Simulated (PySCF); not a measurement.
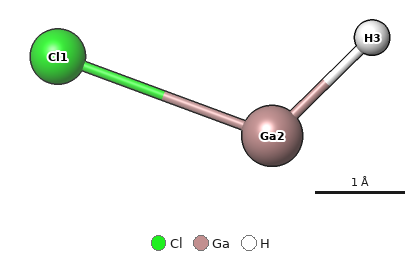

Figure 1. The input geometry (ball-and-stick view, seen on its broad side; atoms are numbered from 1 in the order of the input). Sticks mark near contacts.

**Run report: GaHCl, single-point calculation**

- system: GaHCl, multiplicity 2
- method: CCSDT/STO-3G, UHF (PySCF 2.14.0)

A bond length was changed on purpose from its optimised value. The run did not end well.

**Input (input.py)**
```python
from pyscf import gto, cc

mol = gto.M(
    atom='''
Cl     3.596342    -0.213257     1.915092
Ga    -0.625688    -1.102655    -0.439928
H     -2.287513     1.341706    -1.107946
''',
    unit='bohr',
    verbose=3,
    max_memory=1860,
    spin=1,
    basis='sto-3g',
)

mf = mol.UHF()
mf.conv_tol = 1e-10
mf.kernel()
if not mf.converged:
    mf = mf.newton().run(mf.mo_coeff, mf.mo_occ)

mycc = cc.CCSDT(mf, frozen=14)
mycc.kernel()
energy = mycc.e_tot
print('Final energy', energy)
```

Run on 1 thread of Intel Xeon @ 2.50GHz (Skylake/Cascade Lake), 96 GiB of memory available, shared host.

Command:
```bash
OMP_NUM_THREADS=1 python input.py
```

**What the program printed**
```
WARN: HOMO -0.39472366420425 >= LUMO -0.39472366420425

SCF not converged.
SCF energy = -2355.99749977007 after 50 cycles  <S^2> = 0.97697225  2S+1 = 2.2153756
converged SCF energy = -2355.99748614863  <S^2> = 0.97406415  2S+1 = 2.2127487
_make_eris_incore_UCCSDT

WARN: A large `blksize_v_aaa` is being used, which may cause large memory consumption
      for storing contraction intermediates. If memory is sufficient, consider using
      `pyscf.cc.uccsdt_highm.UCCSDT` instead.

WARN: A large `blksize_v_aab` is being used, which may cause large memory consumption
      for storing contraction intermediates. If memory is sufficient, consider using
      `pyscf.cc.uccsdt_highm.UCCSDT` instead.

UCCSDT not converged
E(UCCSDT) = -2356.181706098263   E_corr = -0.1842199496326223
E_corr(same-spin) = -0.00483717959173963
E_corr(oppo-spin) = -0.179382770040883
Final energy -2356.1817060982626
```

**What the run reported**

| quantity | value |
| --- | --- |
| outcome | not converged |
| total energy | −2356.181706 hartree |
| SCF energy | −2355.997486 hartree |
| correlation energy | −0.184220 hartree |
| basis functions | 28 |
| T1 diagnostic | 0.335 |
| ⟨S²⟩ | 0.974 |
| wall time | 11 s |
| peak memory | 0.12 GiB |

The run did not converge. Its last values are not results. The record of the run, not the program, notes: spin contamination; large T1 diagnostic.
